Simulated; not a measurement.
**FH4OSi2 (SMILES F[SiH2]O[SiH2]) (doublet): density, localisation and related maps**

Input

```
crystal:
  periodic: [false, false, false]
  atoms:
    - {symbol: F, position_ang: [-0.618448, 2.897398, 1.941080]}
    - {symbol: O, position_ang: [-0.350077, 0.255174, 1.787020]}
    - {symbol: Si, position_ang: [-0.892178, 1.601301, 1.026171]}
    - {symbol: Si, position_ang: [0.910283, -0.600957, 2.456544]}
    - {symbol: H, position_ang: [-0.164405, 1.790615, -0.250348]}
    - {symbol: H, position_ang: [-2.351887, 1.464679, 0.836936]}
    - {symbol: H, position_ang: [0.541282, -2.047289, 2.424496]}
    - {symbol: H, position_ang: [1.119940, -0.164340, 3.870637]}
basis:
  gaussian:
    orbitals: def2-TZVPD
magnetization:
  spin_polarized: true
  initial_magnetization: 1
hamiltonian:
  xc: pbe0
output: {forces: true, orbitals: {seedname: orbitals}}
```

Run with:

```sh
dft run input.yaml --threads 1 --pin off --max-ram 2610MiB --events-out events.jsonl --progress --plain --runs-dir runs
```

Geometry: B3LYP/6-31G*.

These are results of an electronic-structure code, isolated molecule in a Gaussian basis; Kohn-Sham density functional theory, functional PBE0, not measurements.

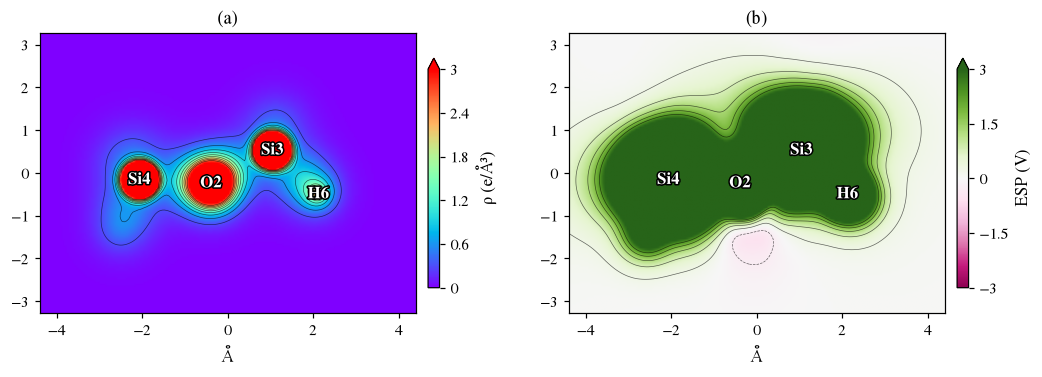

Figure 1. (a) electron density; (b) electrostatic potential on the plane of atoms Si3, O2 and Si4.

### Describe what can be read from this map.

The section cuts through O, Si and H sites.
Si–O (1.64 Å): ρ at the midpoint is about 1.1 e/Å³.
Si–H (1.48 Å): ρ at the midpoint is about 0.85 e/Å³.
In this plane, outside the dense part of the molecule, the potential is most negative (−0.5 V) near O2.

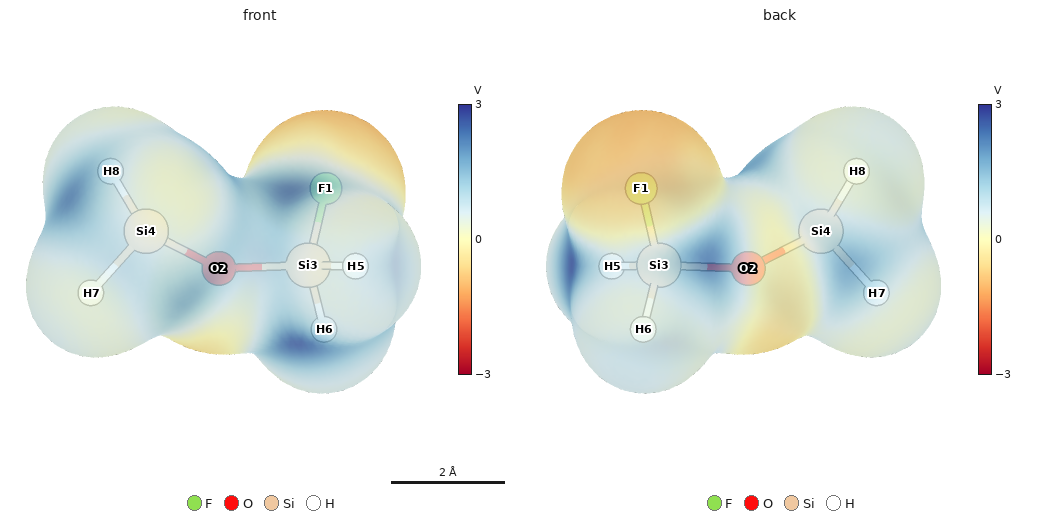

Figure 2. The electrostatic potential painted on the density surface at 0.004 e/bohr³, seen from the front and from behind; the colour scale runs from red (negative) to blue (positive).

### Which sites attract a positive test charge, and which a negative one?

A positive charge is drawn to the negative regions and a negative charge to the positive ones. The most negative region (about −0.9 V) lies over F1, the most positive (about +2.5 V) over Si3.

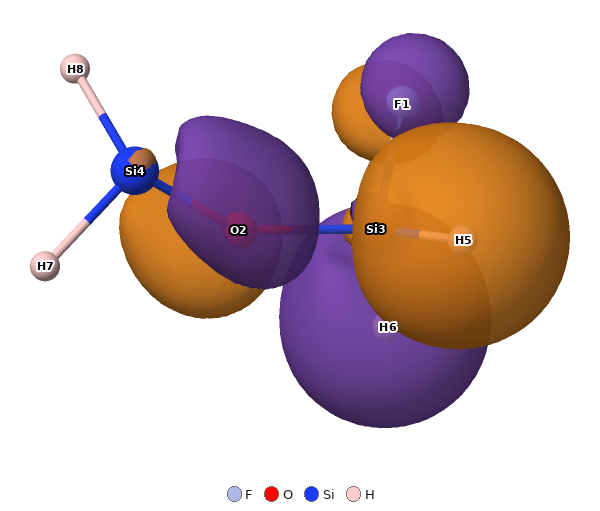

Figure 3. The HOMO−1 (β) at ±0.08 Å⁻³ᐟ² (orange and purple are the two phases), seen at an oblique angle.

### Describe this orbital and give its energy.

It lies mainly on Si3 (about 30 %), H5 (about 25 %), H6 (about 20 %), O2 (about 20 %) and F1 (about 5 %). Its energy is −9.38 eV.

The run behind this (8 atoms in its input) needed 8.1 s of wall time on one thread of Intel Xeon 6975P-C (Granite Rapids). The host was shared with other jobs. The program was a development build.
